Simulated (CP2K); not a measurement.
**r2SCAN/TZV2P-MOLOPT-SCAN-GTH (core potential) run of C3H2O (propiolaldehyde)**

What is the energy change on altering one bond length of C3H2O (propiolaldehyde) at r2SCAN/TZV2P-MOLOPT-SCAN-GTH (core potential)? 

The calculation is run with CP2K 2026.2.

1 further run of the same task is left out (it didn't finish).

**1. Starting point**

C3H2O has 6 atoms, charge 0, and is taken as a singlet. SMILES: `C#CC=O`. Geometry: relaxed at PBE0-D4/def2-TZVP.

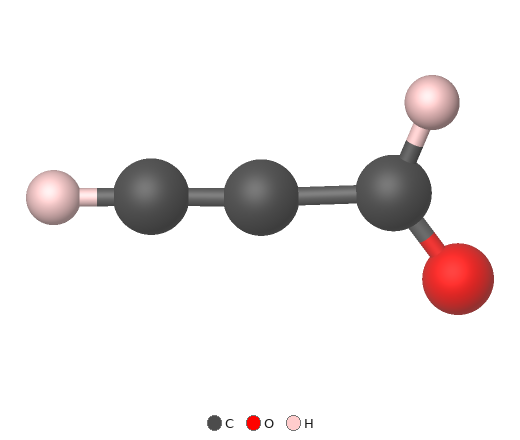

Viewed from a chosen angle; carbon dark grey, oxygen red, hydrogen pink.

**2. The energy at r2SCAN/TZV2P-MOLOPT-SCAN-GTH (core potential)**

molecule.xyz reads:

```xyz
6

C     -0.362100     1.068300    -1.031800
C     -0.096200     0.205600    -0.238600
C      0.272800    -0.794900     0.734400
O     -0.319100    -1.829900     0.889400
H     -0.613300     1.822400    -1.741500
H      1.160000    -0.535700     1.342000
```

run.inp reads:

```
&GLOBAL
  PROJECT_NAME run
  RUN_TYPE ENERGY
  PRINT_LEVEL MEDIUM
&END GLOBAL
&FORCE_EVAL
  METHOD Quickstep
  &DFT
    BASIS_SET_FILE_NAME BASIS_MOLOPT_UZH
    POTENTIAL_FILE_NAME POTENTIAL_UZH
    &QS
      METHOD GPW
      EPS_DEFAULT 1.0E-10
    &END QS
    &MGRID
      CUTOFF 550
      REL_CUTOFF 50
      NGRIDS 4
    &END MGRID
    &POISSON
      PERIODIC NONE
      POISSON_SOLVER MULTIPOLE
    &END POISSON
    &SCF
      SCF_GUESS ATOMIC
      EPS_SCF 1.0E-06
      MAX_SCF 30
      &OT
        MINIMIZER DIIS
        PRECONDITIONER FULL_ALL
      &END OT
      &OUTER_SCF
        EPS_SCF 1.0E-06
        MAX_SCF 5
      &END OUTER_SCF
    &END SCF
    &XC
      &XC_FUNCTIONAL
        &MGGA_X_R2SCAN
        &END MGGA_X_R2SCAN
        &MGGA_C_R2SCAN
        &END MGGA_C_R2SCAN
      &END XC_FUNCTIONAL
    &END XC
    &PRINT
      &MOMENTS
        PERIODIC F
        REFERENCE COM
        MAX_MOMENT 1
      &END MOMENTS
      &MO_CUBES
        NLUMO 5
        NHOMO -1
        WRITE_CUBE F
      &END MO_CUBES
      &HIRSHFELD OFF
      &END HIRSHFELD
    &END PRINT
  &END DFT
  &SUBSYS
    &CELL
      ABC 8.8 10.7 10.1
      PERIODIC NONE
    &END CELL
    &TOPOLOGY
      COORD_FILE_NAME molecule.xyz
      COORD_FILE_FORMAT XYZ
      &CENTER_COORDINATES
      &END CENTER_COORDINATES
    &END TOPOLOGY
    &KIND C
      BASIS_SET TZV2P-MOLOPT-SCAN-GTH-q4
      POTENTIAL GTH-SCAN-q4
    &END KIND
    &KIND O
      BASIS_SET TZV2P-MOLOPT-SCAN-GTH-q6
      POTENTIAL GTH-SCAN-q6
    &END KIND
    &KIND H
      BASIS_SET TZV2P-MOLOPT-SCAN-GTH-q1
      POTENTIAL GTH-SCAN-q1
    &END KIND
  &END SUBSYS
&END FORCE_EVAL
```

The run is started by

```bash
$ OMP_NUM_THREADS=1 cp2k.psmp -i run.inp -o run.out
```

What it wrote:

```text
CP2K| version string:                                       CP2K version 2026.2
[...]
 GLOBAL| Method name                                                        CP2K
[...]
 GLOBAL| Run type                                                         ENERGY
[...]
 DFT| Spin restricted Kohn-Sham (RKS) calculation                            RKS
 DFT| Multiplicity                                                             1
[...]
 DFT| Charge                                                                   0
[...]
 FUNCTIONAL| MGGA_X_R2SCAN:
[...]
 FUNCTIONAL| MGGA_C_R2SCAN:
[...]
 QS| Method:                                                                 GPW
[...]
 QS| Density cutoff [a.u.]:                                                275.0
[...]
 QS| Relative density cutoff [a.u.]:                                        25.0
[...]
                             - Atoms:                                          6
[...]
                             - Spherical basis functions:                    144
[...]
 Number of electrons:                                                         20
[...]
     1 OT DIIS     0.15E+00    2.1     0.14271040       -32.0489546315 -3.20E+01
[...]
    26 OT DIIS     0.15E+00    2.5     0.00000099       -34.1143106884 -7.33E-10
  *** SCF run converged in    26 steps ***
[...]
  Overlap energy of the core charge distribution:               0.00001266934358
  Self energy of the core charge distribution:                -85.48494438869702
  Core Hamiltonian energy:                                     25.13087940527472
  Hartree energy:                                              35.50035815423368
  Exchange-correlation energy:                                 -9.26061652851058
  Total energy:                                               -34.11431068835562
[...]
                     Mulliken Population Analysis
 #  Atom  Element  Kind  Atomic population                           Net charge
       1     C        1          4.027282                             -0.027282
       2     C        1          4.321704                             -0.321704
       3     C        1          3.477679                              0.522321
       4     O        2          6.336223                             -0.336223
       5     H        3          0.849022                              0.150978
       6     H        3          0.988090                              0.011910
 # Total charge                             20.000000                 -0.000000
[...]
  Dipole moment [Debye]
    X=  0.9436112E+00 Y=  0.2635963E+01 Z= -0.8950182E+00  Total=      2.9393471
[...]
 WARNING : did not converge in ot_eigensolver
 number of iterations          299  exceeded maximum
 current gradient / target gradient   4.1666850014082944E-004  /    1.0000000000000001E-005
[...]
 HOMO - LUMO gap [eV] :    3.785296
 ENERGY| Total FORCE_EVAL ( QS ) energy [hartree]            -34.114310688355623
[...]
```

Wall time 68 s (1 thread of Arm Neoverse V2, shared host); peak memory 1.2 GiB.

**3. The distorted shape**

qs.inp reads:

```
&global
    project_name qs
    run_type ENERGY
    print_level MEDIUM
&end

&force_eval
    method Quickstep
    &dft
        basis_set_file_name BASIS_MOLOPT_UZH
        potential_file_name POTENTIAL_UZH
        &qs
            method GPW
            eps_default 1.0E-10
        &end
        &mgrid
            cutoff 550
            rel_cutoff 50
            ngrids 4
        &end
        &poisson
            periodic NONE
            poisson_solver MULTIPOLE
        &end
        &scf
            scf_guess ATOMIC
            eps_scf 1.0E-06
            max_scf 30
            &ot
                minimizer DIIS
                preconditioner FULL_ALL
            &end
            &outer_scf
                eps_scf 1.0E-06
                max_scf 10
            &end
        &end
        &xc
            &xc_functional
                &mgga_x_r2scan
                &end
                &mgga_c_r2scan
                &end
            &end
        &end
        &print
            &moments
                periodic F
                reference COM
                max_moment 1
            &end
            &mo_cubes
                nlumo 1
                nhomo -1
                write_cube F
            &end
            &hirshfeld OFF
            &end
        &end
    &end
    &subsys
        &cell
            abc 9.2 11.9 10.1
            periodic NONE
        &end
        &coord
            C      0.348168     2.310279    -1.217797
            C      0.614068     1.447579    -0.424597
            C      0.983068     0.447079     0.548403
            O     -0.319100    -1.829900     0.889400
            H      0.096968     3.064379    -1.927497
            H      1.870268     0.706279     1.156003
        &end
        &topology
            &center_coordinates
            &end
        &end
        &kind C
            basis_set TZV2P-MOLOPT-SCAN-GTH-q4
            potential GTH-SCAN-q4
        &end
        &kind O
            basis_set TZV2P-MOLOPT-SCAN-GTH-q6
            potential GTH-SCAN-q6
        &end
        &kind H
            basis_set TZV2P-MOLOPT-SCAN-GTH-q1
            potential GTH-SCAN-q1
        &end
    &end
&end
```

The run is started by

```bash
$ OMP_NUM_THREADS=1 cp2k.psmp qs.inp > qs.out
```

What it wrote:

```text
CP2K| version string:                                       CP2K version 2026.2
[...]
 GLOBAL| Method name                                                        CP2K
[...]
 GLOBAL| Run type                                                         ENERGY
[...]
 DFT| Spin restricted Kohn-Sham (RKS) calculation                            RKS
 DFT| Multiplicity                                                             1
[...]
 DFT| Charge                                                                   0
[...]
 FUNCTIONAL| MGGA_X_R2SCAN:
[...]
 FUNCTIONAL| MGGA_C_R2SCAN:
[...]
 QS| Method:                                                                 GPW
[...]
 QS| Density cutoff [a.u.]:                                                275.0
[...]
 QS| Relative density cutoff [a.u.]:                                        25.0
[...]
                             - Atoms:                                          6
[...]
                             - Spherical basis functions:                    144
[...]
 Number of electrons:                                                         20
[...]
     1 OT DIIS     0.15E+00    2.6     0.17462245       -31.9244329586 -3.19E+01
[...]
    23 OT DIIS     0.15E+00    3.2     0.00000086       -33.7847606340 -4.14E-09
  *** SCF run converged in    23 steps ***
[...]
  Overlap energy of the core charge distribution:               0.00001229147545
  Self energy of the core charge distribution:                -85.48494438869702
  Core Hamiltonian energy:                                     24.26819212463323
  Hartree energy:                                              36.33294786138988
  Exchange-correlation energy:                                 -8.90096852281292
  Total energy:                                               -33.78476063401138
[...]
                     Mulliken Population Analysis
 #  Atom  Element  Kind  Atomic population                           Net charge
       1     C        1          3.965642                              0.034358
       2     C        1          4.102086                             -0.102086
       3     C        1          3.817662                              0.182338
       4     O        2          6.301670                             -0.301670
       5     H        3          0.854469                              0.145531
       6     H        3          0.958471                              0.041529
 # Total charge                             20.000000                 -0.000000
[...]
  Dipole moment [Debye]
    X=  0.1986722E+01 Y=  0.5792402E+01 Z= -0.2054149E+01  Total=      6.4589869
[...]
 WARNING : did not converge in ot_eigensolver
 number of iterations          299  exceeded maximum
 current gradient / target gradient   1.5513430826013738E-005  /    1.0000000000000001E-005
[...]
 HOMO - LUMO gap [eV] :    0.270017
 ENERGY| Total FORCE_EVAL ( QS ) energy [hartree]            -33.784760634011384
[...]
```

Wall time 2.8 min (1 thread of Arm Neoverse V2, shared host); peak memory 1.4 GiB.

**4. Outcome**

At r2SCAN/TZV2P-MOLOPT-SCAN-GTH (core potential):

| quantity | value |
| --- | --- |
| first shape: total energy | -34.11431 Eh |
| first shape: dipole moment | 2.94 D |
| first shape: HOMO energy | -6.84 eV |
| first shape: LUMO energy | -3.05 eV |
| first shape: HOMO–LUMO gap | 3.79 eV |
| distorted shape: total energy | -33.78476 Eh |
| distorted shape: dipole moment | 6.46 D |
| distorted shape: HOMO energy | -5.99 eV |
| distorted shape: LUMO energy | -5.72 eV |
| distorted shape: HOMO–LUMO gap | 0.27 eV |
| energy change with the C3–O4 bond stretched from 1.202 to 2.645 Å | 8.968 eV |

One bond (distorted shape) is far stretched, which a spin-restricted single reference describes badly; a broken-symmetry solution may lie lower. With the C3–O4 bond stretched from 1.202 to 2.645 Å the energy rises by 8.97 eV (207 kcal/mol). The first shape isn't relaxed at this level, so the change isn't measured from a minimum. A restricted reference can't describe the breaking bond well at this length.
